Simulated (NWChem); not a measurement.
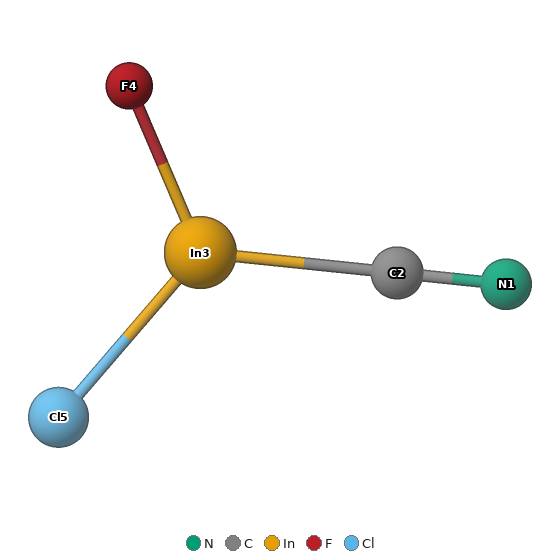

The molecule: CClFInN, SMILES N#[C][In]([F])[Cl], singlet.

Unscaled harmonic wavenumbers and double-harmonic intensities, PBE0/def2-SVP (dispersion D3(BJ)) in NWChem, at a geometry relaxed at this level, isolated molecule. Lorentzian lines of 30 cm⁻¹ full width. Close modes add up in the curve.

> Predict the infrared spectrum.

The most intense lines lie at 435.0 cm⁻¹ (64.1 km/mol), 636.4 cm⁻¹ (57.8 km/mol) and 2342.9 cm⁻¹ (27.5 km/mol). It has no imaginary mode, so it is a minimum.

```csv
cm⁻¹,km/mol
74.2,10.4
102.5,27.0
123.6,24.4
251.9,4.1
270.5,8.5
383.5,12.3
435.0,64.1
636.4,57.8
2342.9,27.5
```

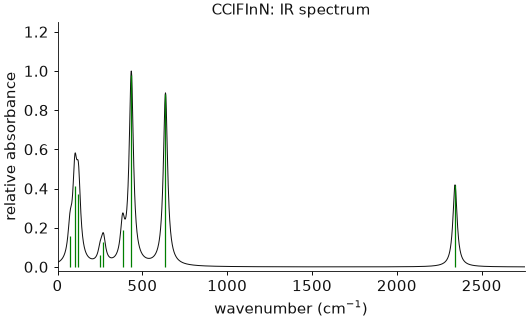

Known limits of this run: core potentials past krypton; double-zeta basis.

Time and hardware: the NWChem run behind this (5 atoms in its input) needed 4.1 min on one thread of Intel Xeon 6975P-C (Granite Rapids). Launch command: `nwchem mymol.nw > mymol.out`. The host was shared with other jobs, which can slow a run.
